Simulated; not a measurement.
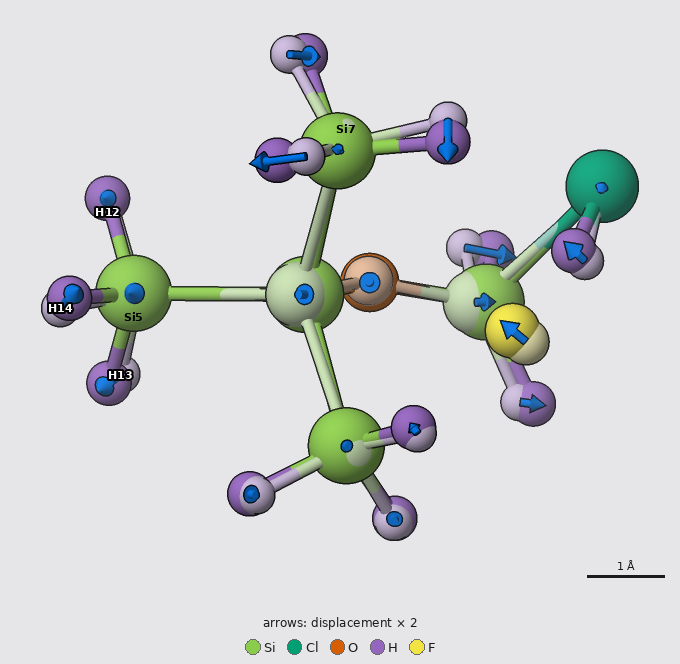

A constrained relaxation of Si$_{5}$H$_{12}$OClF. The starting structure is drawn faded, the final one solid; blue arrows show the displacements, 2 times their true length. The two geometries are superimposed by the best rigid fit.

A ball-and-stick model, seen at a tilt.

The reaction that was planned forms Si1–F9, Cl2–H8 and breaks Si1–Cl2, H8–F9 (atoms numbered from 1 in input order).

Computed with an electronic-structure code, RKS PBE0-D4/def2-SVP. Set-up: held fixed: the distance between atoms 1 (Si) and 9 (F), the distance between atoms 2 (Cl) and 8 (H), the distance between atoms 1 (Si) and 2 (Cl), the distance between atoms 8 (H) and 9 (F), counting from 1; force threshold 0.04 eV/Å; at most 150 steps.

### Which element moves most?

Hydrogen: up to 0.43 Å, against 0.25 Å for oxygen.

### What happened in the run?

An H atom moves most after the best rigid fit: 0.43 Å. By element the largest moves are H 0.43 Å, O 0.25 Å, F 0.23 Å, Si 0.22 Å, Cl 0.09 Å. Some distances before and after: O–Si 1.581 → 1.628 Å, H–Si 1.442 → 1.478 Å, H–Si 1.466 → 1.495 Å, Si–Si 2.334 → 2.347 Å. Among the angles between lasting bonds that change: Si–O–Si 144.9° → 135.1°, O–Si–Si 101.9° → 109.2°, O–Si–Si 97.3° → 103.9°. The energy falls by 8.96 kcal/mol in 8 accepted moves (9 points after the start). The largest force component left free by the constraints goes from 1.4 to 0.02 eV/Å. The line search rejected the trial step at point 8 of the run, counted from 0. The forces were under the threshold at step 6 (counted from 0), but the run went on from there.

Timing: the PBE0-D4/def2-SVP run behind this (20 atoms in its input) needed 15 s of wall time on one NVIDIA H100 GPU, with 4 threads of AMD EPYC 7R13. Launch command: `dft run in.yaml --threads 4 --pin off --events-out ev --progress --plain --max-ram 46080MiB --backend cuda --devices 0, --max-vram 37GiB`. The host and GPU were shared, so the time is rough. The program was a development build.
